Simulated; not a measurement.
**Molecular dynamics of C2H8FNSi (part 6 of 6)**

C2H8FNSi, SMILES C[SiH2]NCF; RKS PBE-D4/STO-3G. It belongs to a series of runs on one base structure; here: dynamics from the start.

Geometry of the input (Å):
```
C  -1.1684  0.9667  1.0681
Si 0.2351  1.1010  -0.1894
N  1.2376  -0.3647  -0.3617
C  0.5040  -1.6006  -0.8179
F  1.4113  -2.5241  -1.3807
H  -1.8812  0.1702  0.7977
H  -0.7897  0.7501  2.0808
H  -1.7306  1.9145  1.1183
H  -0.3303  1.3737  -1.5033
H  1.1335  2.1729  0.2186
H  1.7193  -0.6059  0.5504
H  -0.0641  -2.1186  0.0200
H  -0.2561  -1.2697  -1.5859
```

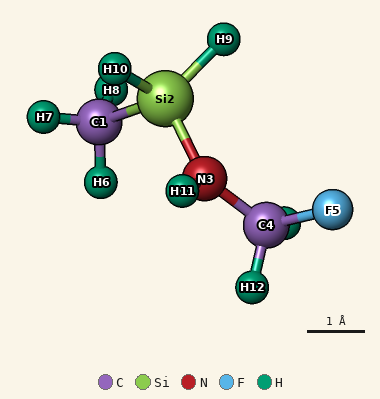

Figure 1. The geometry at step 538 of the log (ball-and-stick view, seen at a tilt; atoms are numbered from 1 in the order of the input).

Trajectory as extended XYZ, continued:
```
13
Properties=species:S:1:pos:R:3:forces:R:3 step=476 time_fs=476.0 energy=-14100.83746 temperature=677.2
C    -1.2228    1.2793    0.9564    0.7085  -0.9897  -2.0771
Si    0.2475    0.9184   -0.2202   -0.5943   0.3475   0.0587
N     1.0494   -0.5665    0.1801    0.4773  -1.0939  -0.0476
C     0.6831   -1.7919   -0.5617   -0.4602   1.8163  -1.2444
F     1.3496   -2.0820   -1.8059   -0.1708   0.6210   0.3845
H    -1.7025    0.3179    1.1062   -0.4334  -0.7078   0.0727
H    -0.8577    1.5637    1.9140    0.0650   1.2070   1.3779
H    -1.9722    1.9181    0.4573    0.2957   0.4422   0.5827
H    -0.3643    0.5451   -1.4682   -0.2207   0.4922  -0.6490
H     1.2402    1.9902   -0.3172   -0.2311   0.0428   0.0331
H     2.0351   -0.6047    0.4789    0.6895   0.2938   0.3752
H     0.8051   -2.6623    0.0406    0.3948  -1.9829   1.6935
H    -0.4089   -1.6265   -0.7051   -0.5204  -0.4885  -0.5602
13
Properties=species:S:1:pos:R:3:forces:R:3 step=486 time_fs=486.0 energy=-14100.54222 temperature=469.7
C    -1.1920    1.2190    0.9454   -1.6915   0.4097  -0.2618
Si    0.2697    0.9788   -0.1952   -0.8557  -1.9097  -1.0592
N     1.0193   -0.5999    0.1632   -2.1891   2.2852  -0.6977
C     0.6752   -1.7671   -0.5882   -1.7738  -1.7932  -0.7713
F     1.3573   -2.1314   -1.7996    0.2681   0.7634   0.0752
H    -1.7583    0.2777    1.1809    0.8859   0.3167  -0.2180
H    -0.9210    1.6839    1.8908   -0.0695   0.3555   0.5776
H    -1.9841    1.8545    0.4314    1.0558  -0.2909   0.5979
H    -0.4463    0.5113   -1.3909    0.3226   0.9310  -0.3211
H     1.1703    2.1303   -0.3655   -0.1562  -0.2672   0.1610
H     1.9584   -0.6654    0.4361    3.6235   0.0719   1.4422
H     0.9047   -2.6128    0.1331   -0.6704  -0.3714  -0.2607
H    -0.4581   -1.6688   -0.8767    1.2504  -0.5010   0.7359
13
Properties=species:S:1:pos:R:3:forces:R:3 step=497 time_fs=497.0 energy=-14100.53265 temperature=463.8
C    -1.1834    1.2075    0.9807   -0.7061   0.8784   0.2777
Si    0.2604    0.9900   -0.2009   -0.8586  -0.6715  -1.0906
N     1.0606   -0.5420    0.1645   -3.1131  -1.6047  -2.5517
C     0.6283   -1.8619   -0.6390    0.4219   0.0182   3.1033
F     1.3795   -2.1466   -1.7899    0.0963   0.2525   0.0723
H    -1.5950    0.1808    1.2253   -0.0248   1.2922  -0.1621
H    -1.0561    1.8269    1.9041    0.5858  -0.9073  -0.1516
H    -1.9012    1.8626    0.4216   -0.2242  -1.0310   0.1099
H    -0.4269    0.8913   -1.5318    0.5398  -0.1986   0.7534
H     1.0591    2.1867   -0.3233    0.5957   0.1503   0.3594
H     1.9971   -0.5932    0.5373    1.8031  -0.2633   0.5031
H     0.7467   -2.7401    0.1726    0.1186   1.2881  -1.4563
H    -0.4958   -1.8867   -0.8951    0.7655   0.7967   0.2331
13
Properties=species:S:1:pos:R:3:forces:R:3 step=507 time_fs=507.0 energy=-14100.64129 temperature=539.0
C    -1.1936    1.2670    1.0032    1.7624  -1.5714   0.7826
Si    0.2338    0.9863   -0.2301    0.8382   0.6778   1.3911
N     1.0330   -0.5863    0.0676    1.2372   0.1533   0.9373
C     0.6358   -1.8713   -0.5584    2.2408   0.4901  -1.1678
F     1.4032   -2.1457   -1.7738   -0.5228   0.1466   0.7524
H    -1.5483    0.2774    1.2756   -0.1375  -0.9111   0.2707
H    -0.9243    1.7214    2.0030   -0.5153   0.4113  -1.4410
H    -2.0053    1.6302    0.4171   -1.2511   1.7035  -0.0748
H    -0.2792    1.1494   -1.5484   -0.4880  -0.4597  -0.8641
H     1.1364    2.1655   -0.1131    0.0388  -0.9123   0.1675
H     2.0106   -0.5776    0.5530   -1.6889  -0.1923  -0.9574
H     0.6999   -2.8083    0.0538    0.4335   0.1784   0.7916
H    -0.4062   -1.7764   -0.8159   -1.9472   0.2859  -0.5879
13
Properties=species:S:1:pos:R:3:forces:R:3 step=517 time_fs=517.0 energy=-14100.71962 temperature=594.8
C    -1.1996    1.2223    0.9898   -0.4752   1.3247   0.2002
Si    0.2219    0.9917   -0.2369    0.1481  -0.6756  -0.6875
N     0.9916   -0.6016   -0.0174    3.2942   2.3863   2.8337
C     0.6717   -1.8626   -0.5654   -2.6025   0.7235  -1.5019
F     1.4076   -2.1402   -1.7285    0.4308  -0.6171  -0.9260
H    -1.5098    0.2571    1.3773   -0.1800  -0.6060   0.4021
H    -0.8702    1.8580    1.8411    0.2141  -0.5247  -0.0888
H    -2.1283    1.7482    0.6628    0.5130  -0.4081  -0.5516
H    -0.2148    1.2023   -1.6712    0.3021  -0.1573   1.0914
H     1.3013    1.8689    0.1708    0.0369   0.3702  -0.2024
H     1.9797   -0.6146    0.4972   -2.2992   0.3455  -1.2088
H     0.8120   -2.6959    0.1512   -0.2034  -0.6838   0.5796
H    -0.4521   -1.6498   -0.8231    0.8212  -1.4776   0.0598
13
Properties=species:S:1:pos:R:3:forces:R:3 step=528 time_fs=528.0 energy=-14100.35606 temperature=339.2
C    -1.2278    1.1968    0.9920   -0.4580   0.7775  -0.4835
Si    0.2275    0.9832   -0.2370   -0.1295   1.0345   1.5150
N     0.9827   -0.5029   -0.0323    1.3825  -3.1177   0.1029
C     0.6186   -1.8412   -0.6074   -0.7834  -0.6422   1.0736
F     1.4300   -2.1626   -1.7211   -0.1325  -0.1237  -0.1287
H    -1.4665    0.2547    1.5408   -0.1732   0.4235  -0.5284
H    -0.7132    1.8391    1.7037   -0.1648   0.3895   0.9633
H    -2.1651    1.7874    0.6894    1.2480  -1.2420   0.0753
H    -0.1048    1.2140   -1.5976   -0.3155   0.4673  -1.0311
H     1.3821    1.6849    0.3351   -0.5611   0.9891  -0.4924
H     1.9621   -0.5362    0.4383   -1.8360  -0.0415  -0.8202
H     0.8192   -2.5724    0.2626   -0.0399  -0.0493  -0.8096
H    -0.5396   -2.0287   -0.8932    1.9635   1.1351   0.5638
13
Properties=species:S:1:pos:R:3:forces:R:3 step=538 time_fs=538.0 energy=-14100.69232 temperature=575.1
C    -1.1892    1.2287    1.0110   -0.8356  -1.7679  -0.2542
Si    0.2262    1.0010   -0.2125   -0.0468   0.9587  -0.7978
N     0.9581   -0.5557   -0.0739   -1.3416   1.0393  -0.0506
C     0.6038   -1.8380   -0.5788    3.6223  -2.2186  -0.3178
F     1.4470   -2.1933   -1.7298   -0.6718   0.1393   0.4816
H    -1.5165    0.2932    1.5402    0.5571   0.2353  -0.6360
H    -0.7445    1.8241    1.8030   -0.5952   1.0734   0.3609
H    -2.1268    1.5861    0.5344    0.4922   0.7378   0.4889
H    -0.0706    1.3557   -1.6422   -0.1673  -0.2827   0.9107
H     1.2487    1.9387    0.2737   -0.0600  -0.2734  -0.2698
H     1.8599   -0.5194    0.3717    1.6573  -0.4354   0.8153
H     0.8233   -2.6440    0.2073   -0.1063   0.3394  -0.2074
H    -0.4116   -1.9925   -0.8644   -2.5043   0.4547  -0.5239
13
Properties=species:S:1:pos:R:3:forces:R:3 step=548 time_fs=548.0 energy=-14100.45430 temperature=407.4
C    -1.1632    1.2217    1.0368   -0.2045   0.8399   0.5319
Si    0.2246    1.0479   -0.1968    0.7628  -0.6490   0.3131
N     0.9546   -0.5811   -0.0756   -1.6606   0.4940  -0.7035
C     0.6668   -1.9434   -0.6162   -2.2509   2.9441   0.4588
F     1.4399   -2.2228   -1.7244    0.6094  -0.6557  -1.2787
H    -1.4452    0.2343    1.4126   -0.2357  -0.0405   0.4768
H    -1.0940    1.9954    1.8470    0.9195  -1.0428  -0.1417
H    -1.9907    1.6386    0.5039   -1.5226  -0.0332  -0.9906
H    -0.1715    1.4294   -1.5282   -0.5477  -0.3989  -0.4977
H     1.1268    2.1325    0.1128    0.8384  -0.2369   0.2419
H     1.8376   -0.6279    0.3579    3.0541   0.4066   1.6299
H     0.8277   -2.7233    0.1740   -0.1563  -0.2134   0.2424
H    -0.4465   -1.7660   -0.8448    0.3938  -1.4142  -0.2827
13
Properties=species:S:1:pos:R:3:forces:R:3 step=559 time_fs=559.0 energy=-14100.58996 temperature=503.8
C    -1.2272    1.2483    1.0316    1.1513   0.7677   1.0407
Si    0.2459    1.0866   -0.1785    0.3302  -0.9286   0.2103
N     1.0148   -0.5654   -0.0276   -1.7930   0.3992  -0.9816
C     0.6436   -1.9069   -0.6223   -2.0231   0.3188  -1.2997
F     1.4499   -2.2813   -1.7658   -0.5303   0.4929   0.7746
H    -1.4326    0.2533    1.4232   -0.2942  -0.5623   0.1967
H    -1.1236    1.9303    1.9520   -0.0584  -0.7245  -1.6245
H    -2.0625    1.5407    0.3942   -0.6183   0.3601   0.2323
H    -0.4441    1.2830   -1.4622    0.5055  -0.2311  -0.0232
H     1.2989    2.1338    0.0025   -0.5031  -0.7193  -0.0184
H     1.9337   -0.5767    0.4377    0.6796  -0.2400   0.3091
H     0.7446   -2.7479    0.1317    0.2359   0.2823   0.2221
H    -0.5602   -1.9761   -0.9751    2.9179   0.7848   0.9615
13
Properties=species:S:1:pos:R:3:forces:R:3 step=569 time_fs=569.0 energy=-14100.58798 temperature=501.2
C    -1.2610    1.2469    1.0112   -0.0593  -0.1161   0.0860
Si    0.2666    1.0818   -0.1590   -1.9314  -2.3353  -0.7746
N     1.0128   -0.5305   -0.0171    1.5358  -0.1924   0.3695
C     0.6300   -1.8303   -0.6463    2.4813  -0.5991   0.1915
F     1.4402   -2.3151   -1.7802   -0.4607   1.0142   0.9771
H    -1.4923    0.2644    1.4557    0.3063  -0.2737  -0.0245
H    -1.0620    1.9016    1.8785   -0.3794   0.3169  -0.2110
H    -2.2242    1.5066    0.4713    1.2516   0.3605   0.4540
H    -0.5018    1.0205   -1.4228    0.8410   0.4249  -0.0541
H     1.3949    1.9583   -0.0677    0.1509   0.8575   0.1706
H     1.9967   -0.5919    0.4835   -2.1537  -0.0105  -1.0796
H     0.7401   -2.6206    0.1457    0.1001  -0.2314   0.1708
H    -0.3974   -1.9036   -0.9846   -1.6825   0.7845  -0.2756
13
Properties=species:S:1:pos:R:3:forces:R:3 step=579 time_fs=579.0 energy=-14100.53370 temperature=463.1
C    -1.2495    1.2240    1.0191   -0.3926  -0.6315  -1.3254
Si    0.2455    1.0161   -0.1561   -0.0962   1.0604  -0.6284
N     1.0026   -0.5052   -0.0444    4.2642  -1.5312   1.5642
C     0.6782   -1.7856   -0.6724   -0.5492  -0.1930   1.8280
F     1.4120   -2.3016   -1.7520    0.5639   0.4839  -0.5488
H    -1.4519    0.2230    1.4688   -0.2001   0.7072   0.0138
H    -1.0987    1.9692    1.7522    0.9886   0.8778   2.0582
H    -2.1705    1.6550    0.5622    0.3042  -0.9510  -0.6304
H    -0.2720    0.9423   -1.4968   -0.3721   0.4847  -0.5164
H     1.3752    1.9924   -0.0704   -0.9400  -0.2023   0.2441
H     1.9413   -0.6389    0.5051   -1.7958   0.8015  -0.8042
H     0.7707   -2.5501    0.1828   -0.5343  -0.0175  -0.6861
H    -0.3652   -1.5754   -0.9522   -1.2405  -0.8890  -0.5687
13
Properties=species:S:1:pos:R:3:forces:R:3 step=590 time_fs=590.0 energy=-14100.68765 temperature=573.1
C    -1.2096    1.2458    1.0303   -0.0168  -2.0240  -0.1422
Si    0.2066    0.9570   -0.1895    0.6815   0.7737  -0.9686
N     1.1290   -0.5278   -0.0479    0.5452   1.4283   1.0088
C     0.6418   -1.7528   -0.6284   -2.3892  -1.6586  -0.9996
F     1.4033   -2.2539   -1.7369   -0.1216   0.4537   0.3165
H    -1.5144    0.3009    1.5431    0.1423   0.2811  -0.3939
H    -0.9201    1.9180    1.8472   -0.2679   0.6334  -0.3191
H    -2.0607    1.5377    0.4069   -0.4588   0.7649   0.4930
H    -0.1100    1.0879   -1.6481   -0.4295  -0.2121   0.9992
H     1.0796    2.0857    0.0714    0.4371  -0.0490   0.0677
H     1.9288   -0.5141    0.6606   -0.8018  -0.7668  -0.8073
H     0.5748   -2.6398    0.1138    0.0237   0.7220  -0.2127
H    -0.5243   -1.5536   -1.0245    2.6559  -0.3466   0.9581
13
Properties=species:S:1:pos:R:3:forces:R:3 step=600 time_fs=600.0 energy=-14100.54118 temperature=470.0
C    -1.1857    1.1929    1.0133   -0.1945   1.1597   1.0944
Si    0.1991    0.9337   -0.2318    1.4764   0.5859   2.0394
N     1.2376   -0.4943   -0.0351   -3.3623  -1.2067  -2.8764
C     0.5858   -1.8040   -0.6101    0.8215   2.7250  -1.3593
F     1.3934   -2.1927   -1.7157   -0.1813  -0.5804   0.4187
H    -1.5846    0.3308    1.5661    0.2005  -0.2311   0.0514
H    -0.8375    1.9907    1.7749   -0.5871  -1.4655  -1.0916
H    -2.0397    1.6349    0.4878   -0.3528   0.1962  -0.0971
H    -0.2112    1.1564   -1.5829   -0.2982  -0.3958  -0.6792
H     0.9520    2.1050    0.1984    0.6240  -0.1084  -0.5315
H     1.8683   -0.6649    0.7346    0.9123  -0.1563   1.6507
H     0.3983   -2.6125    0.1039    0.5617  -0.9558   1.1330
H    -0.4584   -1.5819   -1.0188    0.3799   0.4333   0.2476
```

The PBE-D4/STO-3G dynamics run behind this (13 atoms in its input) took 15 min of wall time on one thread of Arm Neoverse V2. Command: `dft run input.yaml --threads 1 --pin off --max-ram 2048MiB --backend cpu --events-out ev --progress --plain --runs-dir out`. The host was shared, and the program was a development build.
